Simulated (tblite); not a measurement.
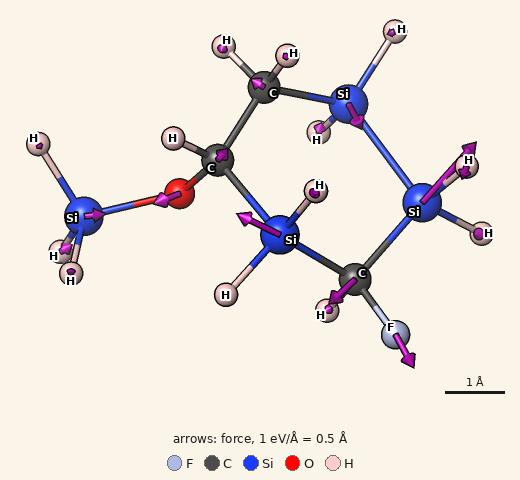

Starting geometry of C₃H₁₃FOSi₄ with the computed forces as purple arrows. A ball-and-stick model, seen at a tilt.

All numbers below come from tblite 0.8.0, GFN2-xTB geometry optimisation, gas phase. 

What follows when this structure is relaxed?

It isn't relaxed: the largest force vector, on a Si atom, is 3.06 eV/Å. The final displacements have little in common with the starting forces (cosine between the two patterns 0.10). After 116 geometry steps the energy has fallen by 0.597 eV. The largest move after the best rigid fit is that of an H atom, 1.29 Å. By element the largest moves are H 1.29 Å, Si 0.59 Å, O 0.45 Å, C 0.34 Å, F 0.22 Å. Among the contacts that change: C–Si 1.830 → 1.933 Å, C–Si 1.854 → 1.911 Å, O–Si 1.674 → 1.619 Å, C–F 1.360 → 1.402 Å. Bond angles that change, for instance: O–Si–H 109.5° → 99.4°, O–C–Si 114.4° → 105.3°, Si–C–C 117.8° → 110.0°. Among other motions, torsion angles change about C–O by about 25°.

The GFN2-xTB geometry optimisation behind this (22 atoms in its input) needed 1.3 s of wall time on one thread of Arm Neoverse V2, with a peak memory of 0.24 GiB. The host was shared, so the time is rough.
